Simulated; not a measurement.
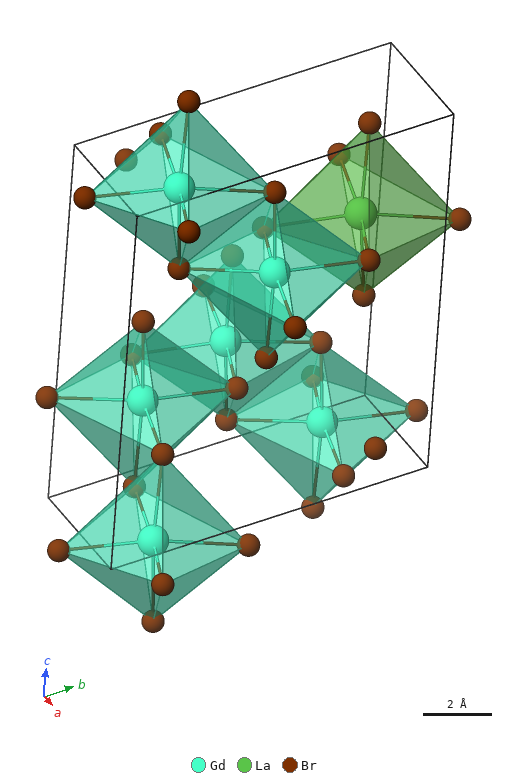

Fig. 1: The structure (polyhedral view of the cell of the calculation, seen slightly off an axis; polyhedra are completed across the faces of the cell). An atom can appear more than once, as a periodic image.

## LaGd₅Br₁₈: single-point calculation (part 1 of 2)

System: LaGd₅Br₁₈ (24 atoms in the cell).
Method: DFT, LDA, plane waves, PAW, spin-polarised.

Figures and captions count atoms from 1; the log counts them from 0 in places.

## The program's output
```
Engine: dft, aarch64-unknown-linux-gnu
Pseudopotentials: kind: paw
Pseudopotential: Gd, paw, valence charge 18, recommended cutoff 420 eV (normal), Gd.paw
Pseudopotential: La, paw, valence charge 11, recommended cutoff 420 eV (normal), La.paw
Pseudopotential: Br, paw, valence charge 7, recommended cutoff 420 eV (normal), Br.paw
Functional definition: SPW92
  exchange = slater_x
  correlation = pw_c
Crystal: 24 atoms, lattice volume = 1049.123 Å³
Basis set: ecut = 420 eV, 20553 PW (Γ)
Bands: 158, of which v1, the nominal top of the filled ones, is band 114 counted from 1 (113 counted from 0)
Symmetry: 1 space group operations
Space group: P1 (ITA 1), of the structure as read, at distance tolerance 1.0e-4 Å
Magnetic group: BNS 1.1 (UNI 1), of the structure as read, at distance tolerance 1.0e-4 Å
k-points: 8
Non-local potential: Gd, projectors of the file, l = 0: 3, l = 1: 2, l = 2: 2, l = 3: 3
Non-local potential: La, projectors of the file, l = 0: 3, l = 1: 2, l = 2: 2, l = 3: 3
Non-local potential: Br, projectors of the file, l = 0: 2, l = 1: 2, l = 2: 2
PAW form: soft (Blöchl's): semilocal exchange-correlation on the pseudo side does not see the compensation charge
PAW frozen core: Gd, regenerated for the run's functional, and the local potential with it (the file was generated under x = pbe(κ = 0.804, μ = 0.2195149727645171), c = pbe(β = 0.06672455060314922))
PAW frozen core: La, regenerated for the run's functional, and the local potential with it (the file was generated under x = pbe(κ = 0.804, μ = 0.2195149727645171), c = pbe(β = 0.06672455060314922))
PAW frozen core: Br, regenerated for the run's functional, and the local potential with it (the file was generated under x = pbe(κ = 0.804, μ = 0.2195149727645171), c = pbe(β = 0.06672455060314922))
PAW one-centre angular grid: Gd, 590 points (default); XC on 64 Gauss nodes
PAW one-centre angular grid: La, 590 points (default); XC on 64 Gauss nodes
PAW one-centre angular grid: Br, 110 points (default); XC on 64 Gauss nodes
Initial density: superposition of atomic densities (chi_scale 0.1, normalization cell, long waves kept (reshape's long-wave potential 0.10 eV rms))
Starting moments: Σ|m| = 35 μB on 5 of 24 sites
Initial wavefunctions: pseudopotential atomic-orbital guess
Functional: x = slater, c = lda
SCF iter   1: F=—  HF=-100400.562807 eV  |F-HF|=—  |Δ(HF+E_count)|=         —  Δρ=3.37e-1 (↑1.19e-1 ↓3.37e-1)  dr2=3.23e3  dr2_m=1.33e2  M=3.617 μB ∫|m|=4.416 μB  β_m=0.02  ethr=3.10e-3  ⟨swp⟩=6.8  Hψ=10394  notcnv=0  defer=4
Mixer restart at iter 1: flushing history
preconditioner: auto → none  [metal: Δε(μ)=0.007 eV  Ē_g=7.361 eV  σ=0.020 eV  W_gap=0.19  n_scr=160 (ndim 8)  ℏωp=15.6 eV  f_vac=0.197  D(μ)=41.65/eV (n_scr^D=344)  sad-step TF]
SCF iter   2: F=—  HF=-100319.498851 eV  |F-HF|=—  |Δ(HF+E_count)|=    8.11e1  Δρ=3.18e-1 (↑1.10e-1 ↓3.18e-1)  dr2=2.87e3  dr2_m=1.21e2  M=3.752 μB ∫|m|=4.294 μB  β_m=0.03  ethr=3.10e-3  ⟨swp⟩=2.0  Hψ=4912  notcnv=0  defer=432
Mixer restart at iter 2: flushing history
SCF iter   3: F=—  HF=-100239.271857 eV  |F-HF|=—  |Δ(HF+E_count)|=    8.02e1  Δρ=1.18e-1 (↑9.08e-2 ↓1.18e-1)  dr2=5.02e1  dr2_m=1.02e2  M=35.000 μB ∫|m|=36.261 μB  β_m=0.12  ethr=3.10e-3  ⟨swp⟩=4.2  Hψ=5835  notcnv=0  defer=555
Mixer restart at iter 3: flushing history
SCF iter   4: F=—  HF=-100235.734612 eV  |F-HF|=—  |Δ(HF+E_count)|=    3.54e0  Δρ=1.05e-1 (↑7.97e-2 ↓1.05e-1)  dr2=2.27e1  dr2_m=8.07e1  M=35.000 μB ∫|m|=35.959 μB  β_m=0.19  ethr=3.10e-3  ⟨swp⟩=2.5  Hψ=3360  notcnv=0  defer=320
Mixer restart at iter 4: flushing history
SCF iter   5: F=—  HF=-100232.150955 eV  |F-HF|=—  |Δ(HF+E_count)|=    3.58e0  Δρ=8.75e-2 (↑6.55e-2 ↓8.75e-2)  dr2=1.40e1  dr2_m=5.54e1  M=35.000 μB ∫|m|=35.684 μB  β_m=0.30  ethr=3.10e-3  ⟨swp⟩=2.0  Hψ=3333  notcnv=0  defer=320
Mixer restart at iter 5: flushing history
SCF iter   6: F=—  HF=-100227.999959 eV  |F-HF|=—  |Δ(HF+E_count)|=    4.15e0  Δρ=6.43e-2 (↑4.64e-2 ↓6.43e-2)  dr2=7.36e0  dr2_m=2.89e1  M=35.000 μB ∫|m|=35.352 μB  β_m=0.50  ethr=3.10e-3  ⟨swp⟩=2.0  Hψ=3622  notcnv=0  defer=320
Mixer restart at iter 6: flushing history
SCF iter   7: F=—  HF=-100224.639747 eV  |F-HF|=—  |Δ(HF+E_count)|=    3.36e0  Δρ=3.63e-2 (↑2.39e-2 ↓3.63e-2)  dr2=2.71e0  dr2_m=8.40e0  M=35.000 μB ∫|m|=35.134 μB  β_m=0.89  ethr=3.10e-3  ⟨swp⟩=2.4  Hψ=4475  notcnv=0  defer=368
Mixer restart at iter 7: flushing history
SCF iter   8: F=—  HF=-100226.508693 eV  |F-HF|=—  |Δ(HF+E_count)|=    1.87e0  Δρ=9.61e-3 (↑4.83e-3 ↓9.61e-3)  dr2=5.74e-1  dr2_m=3.03e-1  M=35.000 μB ∫|m|=35.035 μB  β_m=0.30  ethr=1.19e-3  ⟨swp⟩=3.2  Hψ=4679  notcnv=0  defer=376
Mixer restart at iter 8: flushing history
spin-set hold released at iteration 8 (site moments contracting): the magnetisation degrees of freedom join the quasi-Newton model from the next iteration; the mixer history was flushed
SCF iter   9: F=—  HF=-100234.688356 eV  |F-HF|=—  |Δ(HF+E_count)|=    8.18e0  Δρ=7.13e-3 (↑3.53e-3 ↓7.13e-3)  dr2=2.33e-1  dr2_m=1.84e-1  M=35.000 μB ∫|m|=35.043 μB  β_m=0.65  ethr=2.53e-4  ⟨swp⟩=3.0  Hψ=4488  notcnv=0  defer=376
SCF iter  10: F=—  HF=-100242.947867 eV  |F-HF|=—  |Δ(HF+E_count)|=    8.26e0  Δρ=2.33e-3 (↑2.33e-3 ↓1.58e-3)  dr2=4.86e-1  dr2_m=4.28e-3  M=35.000 μB ∫|m|=35.088 μB  β_m=0.58  ethr=1.02e-4  ⟨swp⟩=6.9  Hψ=6158  notcnv=0  defer=389
SCF iter  11: F=—  HF=-100242.855877 eV  |F-HF|=—  |Δ(HF+E_count)|=   9.20e-2  Δρ=1.66e-3 (↑8.68e-4 ↓1.66e-3)  dr2=1.81e-1  dr2_m=2.17e-3  M=35.000 μB ∫|m|=35.130 μB  β_m=0.50  ethr=1.02e-4  ⟨swp⟩=4.9  Hψ=4711  notcnv=0  defer=378
SCF iter  12: F=—  HF=-100242.822996 eV  |F-HF|=—  |Δ(HF+E_count)|=   3.29e-2  Δρ=5.07e-4 (↑3.15e-4 ↓5.07e-4)  dr2=8.12e-3  dr2_m=1.27e-4  M=35.000 μB ∫|m|=35.074 μB  β_m=0.44  ethr=7.97e-5  ⟨swp⟩=4.4  Hψ=4786  notcnv=0  defer=377
SCF iter  13: F=—  HF=-100242.817881 eV  |F-HF|=—  |Δ(HF+E_count)|=   5.11e-3  Δρ=1.70e-4 (↑8.00e-5 ↓1.70e-4)  dr2=3.96e-4  dr2_m=3.85e-5  M=35.000 μB ∫|m|=35.092 μB  β_m=0.55  ethr=3.58e-6  ⟨swp⟩=3.1  Hψ=4826  notcnv=0  defer=376
SCF iter  14: F=—  HF=-100242.817907 eV  |F-HF|=—  |Δ(HF+E_count)|=   2.62e-5  Δρ=5.47e-5 (↑4.51e-5 ↓5.47e-5)  dr2=2.86e-4  dr2_m=2.52e-6  M=35.000 μB ∫|m|=35.094 μB  β_m=0.45  ethr=1.74e-7  ⟨swp⟩=2.6  Hψ=4397  notcnv=0  defer=375
SCF iter  15: F=—  HF=-100242.817846 eV  |F-HF|=—  |Δ(HF+E_count)|=   6.11e-5  Δρ=2.08e-5 (↑1.36e-5 ↓2.08e-5)  dr2=8.78e-6  dr2_m=4.23e-7  M=35.000 μB ∫|m|=35.095 μB  β_m=0.43  ethr=1.26e-7  ⟨swp⟩=2.0  Hψ=3938  notcnv=0  defer=375
SCF iter  16: F=—  HF=-100242.817972 eV  |F-HF|=—  |Δ(HF+E_count)|=   1.26e-4  Δρ=9.74e-6 (↑6.37e-6 ↓9.74e-6)  dr2=7.78e-7  dr2_m=1.33e-7  M=35.000 μB ∫|m|=35.095 μB  β_m=0.48  ethr=3.87e-9  ⟨swp⟩=2.0  Hψ=3976  notcnv=0  defer=375
SCF iter  17: F=—  HF=-100242.817972 eV  |F-HF|=—  |Δ(HF+E_count)|=   4.13e-7  Δρ=5.68e-6 (↑3.19e-6 ↓5.68e-6)  dr2=1.06e-6  dr2_m=4.69e-8  M=35.000 μB ∫|m|=35.095 μB  β_m=0.39  ethr=3.43e-10  ⟨swp⟩=2.0  Hψ=3969  notcnv=0  defer=375
SCF iter  18: F=-100242.817972 eV  HF=-100242.817972 eV  |F-HF|=7.68e-9  |Δ(HF+E_count)|=   1.86e-7  Δρ=1.91e-6 (↑1.48e-6 ↓1.91e-6)  dr2=3.74e-8  dr2_m=1.37e-8  M=35.000 μB ∫|m|=35.095 μB  ethr=4.41e-11  ⟨swp⟩=15.2  Hψ=15527  notcnv=0
SCF 1 converged in 18 iterations: F = -100242.817972 eV  dr2 = 3.74e-8
  greatest PAW one-centre occupation: 0.997 electrons in one spin orbital (limit 2), on the Gd atom at site 2 (counted from 0), in its partial waves of l = 0
```

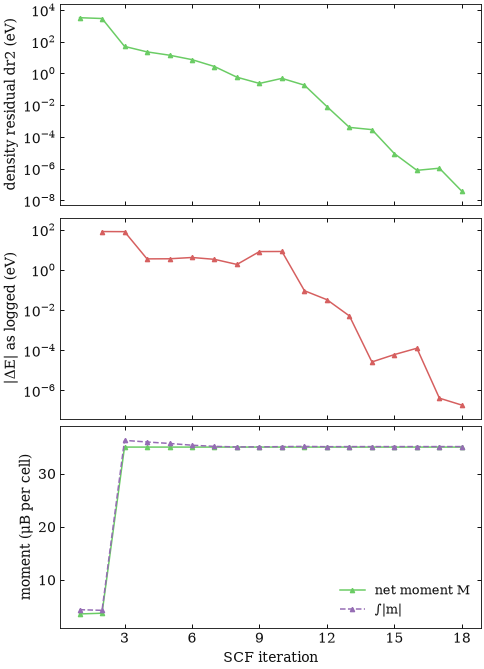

Fig. 2: Convergence of the self-consistent field: density residual dr2, size of the energy change and magnetic moment against the SCF iteration. The residual comes down, with one marked jump up, by a factor of about 2, at step 10. The net moment goes from 3.6 to 35.0 μB per cell.

```
SCF converged after 18 iterations
Magnetization: 35.0000 μB (131.0000 up, 96.0000 down)
Absolute magnetization: 35.0943 μB (∫|ρ↑−ρ↓|, with the PAW one-centre terms)
Spin contamination: 0.0447 ħ² per cell (⟨S²⟩ above its minimum at these occupations)
Per-site moments (μB) at R_I (Å): [(6.892075253352068, 1.1745653402686111), (0.0020510097356887125, 1.222002371742235), (6.89212399698642, 1.1746566016834457), (6.891504117096863, 1.173341098358094), (6.891436229328454, 1.1732003637417712), (6.891510185842988, 1.1734214724835343), (0.0020797954315448703, 1.1732003637417712), (0.003891097498626174, 1.1749757287924207), (0.0033920241834706796, 1.1745653402686111), (0.0038584872640762594, 1.1748225185930385), (0.0020860856364481387, 1.1737266472060714), (0.0033816915468708932, 1.1747393894917362), (0.0033862233745587133, 1.174833399063613), (0.00209498676107815, 1.173341098358094), (0.00388627758965031, 1.1747091321602363), (0.002120047708114895, 1.173888925817225), (0.0034357338645963913, 1.1746566016834457), (0.0038658763256569123, 1.1747973184441818), (0.0033623566436933447, 1.1755331315743633), (0.0038596285649495246, 1.1747797738469605), (0.002105499197594139, 1.1740689974057952), (0.0038557773517234346, 1.1749254761819692), (0.0034178059583570117, 1.1760051052580986), (0.0021169387876127624, 1.1734214724835343)]
Free energy (F): -100242.817972 eV
Harris-Foulkes:  -100242.817972 eV  (|F-HF|=7.68e-9)
Internal energy: -100242.817972 eV  (E = F + TS)
E sigma→0 (E₀):  -100242.817972 eV
Fermi energy:    1.366224 eV
--- Per-component energies (eV) ---
  E_band       = -1752.367830
  E_kinetic    = 4592.506658
  E_local      = -25793.048476  (includes V_loc(G=0)·N_el)
  E_nonlocal   = 2884.416072
  E_hartree    = 10343.742489
  E_xc         = -5985.889877
  E_vxc        = -3282.516586  (∫ρ·V_xc dr)
  E_paw        = -75374.427737  (= ΣΔE_a)
  E_vpaw       = -841.230887  (= ΣTr[D̂ρ^β])
  E_aug_tail   = -0.000004  (compensation charges beyond the density's cutoff)
  E_ewald      = -10920.552181
  E_core_change = 10.435085  (= ΣΔE_core)
  E_smearing   = -0.000000  (= −TS)
  E_closure    = 0.000000  (closes the sum)
  Σ components = -100242.817972   (vs F -100242.817972, Δ=0.00e0)
--- Forces (eV/Å), atoms counted from 1 ---
  atom   1  Gd    -0.00179061    -0.00294625    -0.00445238
  atom   2  La     0.00105796     0.00358937     0.00296027
  atom   3  Gd    -0.00243014    -0.00497135     0.00599361
  atom   4  Gd     0.00732762     0.00458475    -0.00434234
  atom   5  Gd     0.00138441    -0.00546367    -0.00089364
  atom   6  Gd    -0.00272692     0.00531012    -0.00474025
  atom   7  Br    -0.21569748    -0.03936783    -0.35442462
  atom   8  Br    -0.23050717     0.00165686    -0.38002576
  atom   9  Br    -0.23616989    -0.00403610    -0.37875351
  atom  10  Br     0.22928834     0.00112736     0.38293168
  atom  11  Br     0.21709512    -0.04215109     0.35282854
  atom  12  Br     0.23657081    -0.00326100     0.37847276
  atom  13  Br     0.11891718    -0.20198644    -0.35434215
  atom  14  Br     0.13982458    -0.16226639    -0.32849834
  atom  15  Br     0.11322431    -0.19832848    -0.35675351
  atom  16  Br    -0.13975556    -0.16425662     0.33077872
  atom  17  Br    -0.12019501    -0.20317573     0.35531871
  atom  18  Br    -0.11608735    -0.20098038     0.35510508
  atom  19  Br    -0.11434950     0.20613025     0.35985295
  atom  20  Br    -0.11923468     0.20049058     0.35849401
  atom  21  Br    -0.07013514     0.20476621     0.33085767
  atom  22  Br     0.11607759     0.19700828    -0.35666816
  atom  23  Br     0.11686205     0.20711088    -0.35989949
  atom  24  Br     0.07144927     0.20140710    -0.32979990
  max |Σ_I F_I| component: 9.56e-6 eV/Å
--- Stress (GPa, compression-positive) ---
       -2.392786       0.000095       0.003093
        0.000095      -2.400315       0.000295
        0.003093       0.000295      -2.107136
  P = ⅓ Tr σ = -2.3001 GPa (-23.001 kbar)
--- Band table (eV; the first three rows and the last of 16) ---
  k-point 0 ↑: bands = ["-43.0291", "-43.0263", "-43.0251", "-43.0248", "-43.0234", "-30.6201", "-20.5345", "-20.5333", "-20.5106", "-20.5097", "-20.5042", "-20.4909", "-20.4839", "-20.4827", "-20.4814", "-20.4738", "-20.4612", "-20.4533", "-20.4523", "-20.4297", "-20.4284", "-14.5511", "-14.5506", "-14.5189", "-12.7020", "-12.5172", "-12.4938", "-12.4882", "-12.4551", "-12.4451", "-12.4435", "-12.3888", "-12.3855", "-12.3434", "-12.3388", "-12.3304", "-12.3176", "-12.3106", "-12.3067", "-12.0880", "-12.0780", "-12.0747", "-2.5902", "-2.5891", "-2.5876", "-2.5868", "-2.5861", "-2.5859", "-2.5752", "-2.5664", "-2.5661", "-2.5645", "-2.5616", "-2.5611", "-2.5606", "-2.5531", "-2.5526", "-2.5515", "-2.5477", "-2.5461", "-2.5450", "-2.5437", "-2.5434", "-2.5394", "-2.5356", "-2.5355", "-2.5347", "-2.5346", "-2.5344", "-2.5325", "-2.5321", "-2.5311", "-2.5304", "-2.5268", "-2.5230", "-2.5230", "-2.5178", "-1.9824", "-1.8297", "-1.7852", "-1.7783", "-1.7513", "-1.4394", "-1.4260", "-1.4239", "-1.4084", "-1.3703", "-1.3094", "-1.3083", "-1.2326", "-1.2275", "-1.2105", "-1.2030", "-1.1781", "-1.1494", "-1.1279", "-1.1182", "-0.9569", "-0.9535", "-0.9048", "-0.8892", "-0.8023", "-0.7938", "-0.7563", "-0.5258", "-0.5213", "-0.4070", "-0.3987", "-0.3723", "-0.2009", "-0.1758", "-0.1603", "-0.1219", "-0.1096", "-0.1048", "-0.0686", "-0.0590", "-0.0491", "-0.0360", "0.0221", "0.0263", "0.0555", "0.1107", "0.1192", "0.1359", "0.1459", "0.1912", "0.1996", "0.2690", "0.2713", "0.2944", "4.0081", "4.0332", "4.0342", "4.0477", "4.0573", "4.0590", "4.1568", "4.3336", "4.3514", "4.3879", "4.4062", "4.7039", "4.7767", "4.7811", "4.8358", "4.8847", "4.9025", "4.9730", "4.9835", "5.0678", "5.0738", "5.2309", "5.2759", "5.3073", "5.3242", "5.3533", "6.2422"]
```

Run time: the run behind this (24 atoms in its input) took 47 s of wall time on 8 threads of Arm Neoverse V1, with a peak memory of 6 GiB. The command was `dft run input.yaml --threads 8 --pin off --max-ram 14336MiB --backend cpu --events-out ev --progress --plain --runs-dir out`. The host was shared, and the program was a development build.
